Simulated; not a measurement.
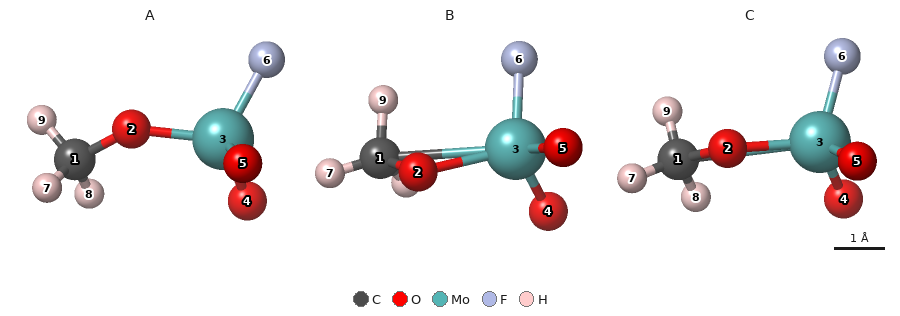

3 geometries from one relaxation of CH3FMoO3 (coarse preliminary run), in shuffled order. The picture is a ball-and-stick view, seen at a tilt.

The start comes from a force field.

All numbers below come from an electronic-structure code, RKS PBE-D4/def2-SVP. Set-up: force threshold 0.03 eV/Å; at most 200 steps.

**Order the frames from highest to lowest energy.**

B, C, A. They are steps 0, 4, 17, at +35.0 kcal/mol, +1.14 kcal/mol relative to the last. The largest move after the best rigid fit is that of O2, 1.09 Å. Largest moves by element: O 1.09 Å, F 1.03 Å, H 0.96 Å, Mo 0.25 Å, C 0.13 Å. Near-neighbour distances that change, for instance: Mo3–H8 2.757 → 3.286 Å, C1–Mo3 2.804 → 3.088 Å, O2–Mo3 2.060 → 1.854 Å, Mo3–O5 1.835 → 1.698 Å. Among the angles between lasting bonds that change: C1–O2–Mo3 107.1° → 141.4°, O2–C1–H8 106.1° → 111.2°, H7–C1–H8 113.3° → 109.4°. Among other motions, groups turn about O2–Mo3 by about 85°, C1–O2 by about 70°. The energy falls by 35.0 kcal/mol in 15 accepted moves (17 points after the start). Largest force component: 3.4 eV/Å at the start, 0.02 eV/Å at the end. The line search rejected the trial steps at points 6, 10 of the run, counted from 0. The forces were under the threshold at step 15 (counted from 0), but the run went on from there.

Timing: a run of the calculation behind this (9 atoms in its input) took 29 s of wall time on 4 threads of Arm Neoverse V1. Launch command: `dft run in.yaml --threads 4 --pin off --events-out ev --progress --plain --max-ram 10444MiB`. The host was shared, so the time is rough. The program was a development build.
